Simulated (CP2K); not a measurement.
# GFN1-xTB run of SiF3 (trifluorosilyl)

What is the energy change on altering one bond length of SiF3 (trifluorosilyl) at GFN1-xTB? 

Program for the calculation: CP2K 2026.2.

## (1) The structure to begin with

The species is SiF3 (4 atoms), meant as a doublet with charge 0. SMILES: `F[Si](F)F`. The shape is that of a PBE0-D4/def2-TZVP optimisation.

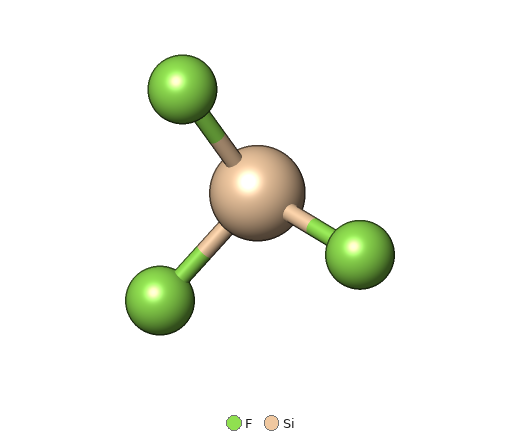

Viewed from a chosen angle; fluorine green, silicon light orange.

## (2) The energy at GFN1-xTB

The input, qs.inp:

```
&global
  project qs
  run_type ENERGY
  print_level MEDIUM
&end global
&force_eval
  method QS
  &dft
    multiplicity 2
    lsd T
    &qs
      method XTB
      eps_default 1.0E-10
      &xtb
        gfn_type 1
        check_atomic_charges F
      &end xtb
    &end qs
    &poisson
      periodic NONE
      poisson_solver ANALYTIC
    &end poisson
    &scf
      scf_guess ATOMIC
      eps_scf 1.0E-06
      max_scf 30
      &ot
        minimizer CG
        preconditioner FULL_ALL
      &end ot
      &outer_scf
        eps_scf 1.0E-06
        max_scf 10
      &end outer_scf
    &end scf
    &print
      &moments
        periodic F
        reference COM
        max_moment 1
      &end moments
      &mo_cubes
        nlumo 1
        nhomo -1
        write_cube F
      &end mo_cubes
      &hirshfeld OFF
      &end hirshfeld
    &end print
  &end dft
  &subsys
    &cell
      abc 13.8 14.1 13.9
      periodic NONE
    &end cell
    &coord
      SCALED T
      F    0.56446051   0.45361489   0.56810576
      Si   0.48709819   0.50468582   0.50210432
      F    0.43553949   0.42629504   0.43889424
      F    0.54325109   0.57370496   0.43189424
    &end coord
  &end subsys
&end force_eval
```

Launch:

```sh
$ OMP_NUM_THREADS=1 cp2k.psmp -i qs.inp > qs.out 2>&1
```

The log of the run:

```text
CP2K| version string:                                       CP2K version 2026.2
 CP2K| Input file name                                                    qs.inp

 GLOBAL| Basis set file name                                           BASIS_SET
 GLOBAL| Potential file name                                           POTENTIAL
 GLOBAL| Coordinate file name                                      __STD_INPUT__
 GLOBAL| Method name                                                        CP2K
 GLOBAL| Project name                                                         qs
 GLOBAL| Run type                                                         ENERGY
 GLOBAL| FFT library                                                       FFTW3
 GLOBAL| Diagonalization library                                       ScaLAPACK
 GLOBAL| Global print level                                               MEDIUM
 GLOBAL| Total number of message passing processes                             1
 GLOBAL| Number of threads for this process                                    1
 GLOBAL| CPU model name                                                  UNKNOWN

 CELL| Volume [angstrom^3]:                                          2704.662000
 CELL| Vector a [angstrom]:      13.800     0.000     0.000   |a| =    13.800000
 CELL| Vector b [angstrom]:       0.000    14.100     0.000   |b| =    14.100000
 CELL| Vector c [angstrom]:       0.000     0.000    13.900   |c| =    13.900000
 CELL| Angle (b,c), alpha [degree]:                                    90.000000
 CELL| Angle (a,c), beta  [degree]:                                    90.000000
 CELL| Angle (a,b), gamma [degree]:                                    90.000000
 CELL| Numerically orthorhombic:                                             YES
 CELL| Periodicity                                                          NONE

 GENERATE|  Preliminary Number of Bonds generated:                             0
 GENERATE|  Achieved consistency in connectivity generation.

 xTB| Parameter file                                             xTB1_parameters
 xTB| Basis expansion STO-NG                                                   6
 xTB| Basis expansion STO-NG for Hydrogen                                      4
 xTB| Repulsive pair potential accuracy                               0.1000E-09
 xTB| Repulsive enhancement factor                                      0.000000
 xTB| Halogen interaction potential                                            T
 xTB| Halogen interaction potential cutoff radius                         20.000
 xTB| Nonbonded interactions                                                   F
 xTB| vdW potential type:                                              DFTD3(BJ)
 xTB| D3 Dispersion: Parameter                                         dftd3.dat
 xTB| Huckel constants ks kp kd                        1.850     2.250     2.000
 xTB| Huckel constants ksp k2sh                                  2.080     2.850
 xTB| Mataga-Nishimoto exponent                                            2.000
 xTB| Repulsion potential exponent                                         1.500
 xTB| Coordination number scaling kcn(s) kcn(p) kc     0.006    -0.003    -0.005
 xTB| Electronegativity scaling                                           -0.007
 xTB| Halogen potential scaling kxr kx2                          1.300     0.440
 xTB| SCC mixer:                                                       AUTO
 xTB| tblite accuracy:                                                 1.000E+00
 xTB| tblite SCC mixer damping:                                            0.400
 xTB| tblite SCC mixer iterations:                                           250
 xTB| tblite SCC mixer memory:                                               250
 xTB| tblite SCC mixer solver:                                         GVD
 xTB| tblite SCC mixer omega0:                                         1.000E-02
 xTB| tblite SCC mixer min weight:                                     1.000E+00
 xTB| tblite SCC mixer max weight:                                     1.000E+05
 xTB| tblite SCC mixer weight factor:                                  1.000E-02

 vdW POTENTIAL|                                                   Pair Potential
 vdW POTENTIAL|          DFT-D3 (Version 3.1)
 vdW POTENTIAL|          Potential Form: S. Grimme et al, JCP 132: 154104 (2010)
 vdW POTENTIAL|          BJ Damping: S. Grimme et al, JCC 32: 1456 (2011)
 vdW POTENTIAL|          Cutoff Radius [Bohr]:                             15.00
 vdW POTENTIAL|          s6 Scaling Factor:                               1.0000
 vdW POTENTIAL|          a1 Damping Factor:                               0.6300
 vdW POTENTIAL|          s8 Scaling Factor:                               2.4000
 vdW POTENTIAL|          a2 Damping Factor:                               5.0000
 vdW POTENTIAL|          Cutoff for CN calculation:                   0.1000E-05

 ATOMIC KIND INFORMATION

  1. Atomic kind: F                                     Number of atoms:       3

     Orbital Basis Set                                           Fluorine_STO-6G

       Number of orbital shell sets:                                           2
       Number of orbital shells:                                               2
       Number of primitive Cartesian functions:                               12
       Number of Cartesian basis functions:                                    4
       Number of spherical basis functions:                                    4
       Norm type:                                                              2

     AE Potential information for                                       Fluorine
       Gaussian exponent of the core charge distribution:               3.858025
       Electronic configuration (s p d ...):                       2   5   0   0

  2. Atomic kind: Si                                    Number of atoms:       1

     Orbital Basis Set                                            Silicon_STO-6G

       Number of orbital shell sets:                                           3
       Number of orbital shells:                                               3
       Number of primitive Cartesian functions:                               18
       Number of Cartesian basis functions:                                   10
       Number of spherical basis functions:                                    9
       Norm type:                                                              2

     AE Potential information for                                        Silicon
       Gaussian exponent of the core charge distribution:               1.623245
       Electronic configuration (s p d ...):                       2   2   0   0

 MOLECULE KIND INFORMATION

 All atoms are their own molecule, skipping detailed information

 TOTAL NUMBERS AND MAXIMUM NUMBERS

  Total number of            - Atomic kinds:                                   2
                             - Atoms:                                          4
                             - Shell sets:                                     9
                             - Shells:                                         9
                             - Primitive Cartesian functions:                 54
                             - Cartesian basis functions:                     22
                             - Spherical basis functions:                     21

  Maximum angular momentum of the orbital basis functions:                     2

 MODULE QUICKSTEP: ATOMIC COORDINATES IN ANGSTROM

   Atom Kind Element         X             Y             Z       Z(eff)     Mass
      1    1 F     9      7.789555      6.395970      7.896670   7.0000  18.9984
      2    2 Si   14      6.721955      7.116070      6.979250   4.0000  28.0855
      3    1 F     9      6.010445      6.010760      6.100630   7.0000  18.9984
      4    1 F     9      7.496865      8.089240      6.003330   7.0000  18.9984

 SCF PARAMETERS         Density guess:                                    ATOMIC
                        --------------------------------------------------------
                        max_scf:                                              30
                        max_scf_history:                                       0
                        max_diis:                                              4
                        --------------------------------------------------------
                        eps_scf:                                        1.00E-06
                        eps_scf_history:                                0.00E+00
                        eps_diis:                                       0.00E+00
                        eps_eigval:                                     1.00E-05
                        --------------------------------------------------------
                        level_shift [a.u.]:                             0.000000
                        --------------------------------------------------------
                        Outer loop SCF in use
                        No variables optimised in outer loop
                        eps_scf                                         1.00E-06
                        max_scf                                               10
                        No outer loop optimization
                        step_size                                       5.00E-01

 PW_GRID| Information for grid number                                          1
 PW_GRID| Cutoff [a.u.]                                                      1.0
 PW_GRID| spherical cutoff:                                                   NO
 PW_GRID|   Bounds   1             -6       5                Points:          12
 PW_GRID|   Bounds   2             -6       5                Points:          12
 PW_GRID|   Bounds   3             -6       5                Points:          12
 PW_GRID| Volume element (a.u.^3)   10.56         Volume (a.u.^3)     18251.9641
 PW_GRID| Grid span                                                    FULLSPACE

 POISSON| Solver                                                        ANALYTIC
 POISSON| Periodicity                                                       NONE

 Extrapolation method: initial_guess

 Spin 1

 Number of electrons:                                                         13
 Number of occupied orbitals:                                                 13
 Number of molecular orbitals:                                                13

 Spin 2

 Number of electrons:                                                         12
 Number of occupied orbitals:                                                 12
 Number of molecular orbitals:                                                12

 Number of orbital functions:                                                 21
 Number of independent orbital functions:                                     21

 SCF WAVEFUNCTION OPTIMIZATION

  ----------------------------------- OT ---------------------------------------
  Minimizer      : CG                  : conjugate gradient
  Preconditioner : FULL_ALL            : diagonalization, state selective
  Precond_solver : DEFAULT
  Line search    : 2PNT                : 2 energies, one gradient
  stepsize       :    0.15000000                  energy_gap     :    0.08000000
  eps_taylor     :   0.10000E-15                  max_taylor     :             4
  ----------------------------------- OT ---------------------------------------

  Step     Update method      Time    Convergence         Total energy    Change
  ------------------------------------------------------------------------------
     1 OT CG       0.15E+00    0.0     0.11772067       -17.2365558768 -1.72E+01
     - OT LS       0.58E-01    0.0                      -16.9081814397
     2 OT CG       0.58E-01    0.0     0.02587523       -17.4111764326 -1.75E-01
     - OT LS       0.87E-01    0.0                      -17.4141927976
     3 OT CG       0.87E-01    0.0     0.02580964       -17.4145686743 -3.39E-03
     - OT LS       0.52E-01    0.0                      -17.4195791378
     4 OT CG       0.52E-01    0.0     0.00334634       -17.4237106535 -9.14E-03
     - OT LS       0.21E+00    0.0                      -17.4239860465
     5 OT CG       0.21E+00    0.0     0.00156409       -17.4244323885 -7.22E-04
     - OT LS       0.16E+00    0.0                      -17.4245257094
     6 OT CG       0.16E+00    0.0     0.00083148       -17.4245373534 -1.05E-04
     - OT LS       0.21E+00    0.0                      -17.4245731124
     7 OT CG       0.21E+00    0.0     0.00019979       -17.4245756122 -3.83E-05
     - OT LS       0.95E-01    0.0                      -17.4245751068
     8 OT CG       0.95E-01    0.0     0.00014927       -17.4245766033 -9.91E-07
     - OT LS       0.17E+00    0.0                      -17.4245774045
     9 OT CG       0.17E+00    0.0     0.00006912       -17.4245776052 -1.00E-06
     - OT LS       0.20E+00    0.0                      -17.4245778483
    10 OT CG       0.20E+00    0.0     0.00003355       -17.4245778525 -2.47E-07
     - OT LS       0.15E+00    0.0                      -17.4245778929
    11 OT CG       0.15E+00    0.0     0.00001795       -17.4245778971 -4.46E-08
     - OT LS       0.15E+00    0.0                      -17.4245779094
    12 OT CG       0.15E+00    0.0     0.00001305       -17.4245779094 -1.23E-08
     - OT LS       0.92E-01    0.0                      -17.4245779122
    13 OT CG       0.92E-01    0.0     0.00000445       -17.4245779136 -4.13E-09
     - OT LS       0.10E+00    0.0                      -17.4245779141
    14 OT CG       0.10E+00    0.0     0.00000230       -17.4245779141 -5.19E-10
     - OT LS       0.18E+00    0.0                      -17.4245779143
    15 OT CG       0.18E+00    0.0     0.00000065       -17.4245779143 -2.46E-10

  *** SCF run converged in    15 steps ***

  Core Hamiltonian energy:                                    -17.49456993351571
  Repulsive potential energy:                                   0.04094319782023
  Electronic energy:                                            0.01938183424256
  DFTB3 3rd order energy:                                       0.01030655206753
  Dispersion energy:                                           -0.00063956495077
  Correction for halogen bonding:                               0.00000000000000

  Total energy:                                               -17.42457791433617

  outer SCF iter =    1 RMS gradient =   0.65E-06 energy =        -17.4245779143
  outer SCF loop converged in   1 iterations or   29 steps

 MULLIKEN POPULATION ANALYSIS

 # Atom  Element  Kind  Atomic population (alpha,beta)   Net charge  Spin moment
      1   F          1           3.637367     3.568088    -0.205455     0.069280
      3   F          1           3.637365     3.568077    -0.205442     0.069288
      4   F          1           3.637366     3.568090    -0.205456     0.069277
      2   Si         2           2.087902     1.295746     0.616352     0.792155
 # Total charge and spin        13.000000    12.000000    -0.000000

 TB_DIPOLE| Dipole type                                             non-periodic
 TB_DIPOLE| Ref. Point [Bohr]      13.17990574      13.08780102      12.79343159
 TB_DIPOLE| Moment [a.u.]          -0.43913329       0.33085590       0.36382044
 TB_DIPOLE| Moment [Debye]         -1.11616539       0.84095174       0.92473924
 TB_DIPOLE| Derivative [a.u.]       0.00000000       0.00000000       0.00000000

 -------------------------------------------------------------------------------
 ----                             MULTIGRID INFO                            ----
 -------------------------------------------------------------------------------
 total grid count     :           930              cutoff [a.u.]            1.00

 PW_GRID| Information for grid number                                          2
 PW_GRID| Cutoff [a.u.]                                                      1.0
 PW_GRID| spherical cutoff:                                                   NO
 PW_GRID|   Bounds   1             -6       5                Points:          12
 PW_GRID|   Bounds   2             -6       5                Points:          12
 PW_GRID|   Bounds   3             -6       5                Points:          12
 PW_GRID| Volume element (a.u.^3)   10.56         Volume (a.u.^3)     18251.9641
 PW_GRID| Grid span                                                    FULLSPACE

 POISSON| Solver                                                        ANALYTIC
 POISSON| Periodicity                                                       NONE

  Eigenvalues of the occupied subspace spin            1
 ---------------------------------------------
      -0.84713591     -0.84712881     -0.84563652     -0.59728320
      -0.57025465     -0.57025179     -0.56507562     -0.55468399
      -0.55467255     -0.53722387     -0.53721202     -0.53475605
      -0.37806084
 Fermi Energy [eV] :  -10.287559

  Eigenvalues of the occupied subspace spin            2
 ---------------------------------------------
      -0.84713591     -0.84712881     -0.84563652     -0.59728320
      -0.57025465     -0.57025179     -0.56507562     -0.55468399
      -0.55467255     -0.53722387     -0.53721202     -0.53475605
 Fermi Energy [eV] :  -14.551452

 ENERGY| Total FORCE_EVAL ( QS ) energy [hartree]            -17.424577914336172

 MEMORY| Estimated peak process memory [MiB]                                 151

 -------------------------------------------------------------------------------
 ----                             MULTIGRID INFO                            ----
 -------------------------------------------------------------------------------
 total grid count     :          2490              cutoff [a.u.]            1.00

 -------------------------------------------------------------------------------
 -                                                                             -
 -                                T I M I N G                                  -
 -                                                                             -
 -------------------------------------------------------------------------------
 SUBROUTINE                       CALLS  ASD         SELF TIME        TOTAL TIME
                                MAXIMUM       AVERAGE  MAXIMUM  AVERAGE  MAXIMUM
 CP2K                                 1  1.0    0.004    0.004    0.410    0.410
 qs_energies                          1  2.0    0.000    0.000    0.330    0.330
 scf_env_do_scf                       1  3.0    0.000    0.000    0.323    0.323
 scf_env_do_scf_inner_loop           29  4.0    0.002    0.002    0.314    0.314
 qs_scf_new_mos                      29  5.0    0.000    0.000    0.298    0.298
 qs_scf_loop_do_ot                   29  6.0    0.000    0.000    0.298    0.298
 ot_scf_mini                         29  7.0    0.000    0.000    0.281    0.281
 dbcsr_multiply_generic            1006 10.0    0.017    0.017    0.263    0.263
 ot_mini                             29  8.0    0.000    0.000    0.150    0.150
 qs_ot_get_derivative                30  9.0    0.000    0.000    0.129    0.129
 make_m2s                          2012 11.0    0.008    0.008    0.108    0.108
 qs_ot_get_p                         60  7.9    0.000    0.000    0.087    0.087
 multiply_cannon                   1006 11.0    0.046    0.046    0.075    0.075
 qs_init_subsys                       1  2.0    0.002    0.002    0.074    0.074
 qs_dispersion_pairpot_init           1  3.0    0.068    0.068    0.068    0.068
 -------------------------------------------------------------------------------

 -------------------------------------------------------------------------------
```

Run time: 0.64 s. Hardware: 1 thread of Arm Neoverse V1, shared host.

[end of part 1 of 2]
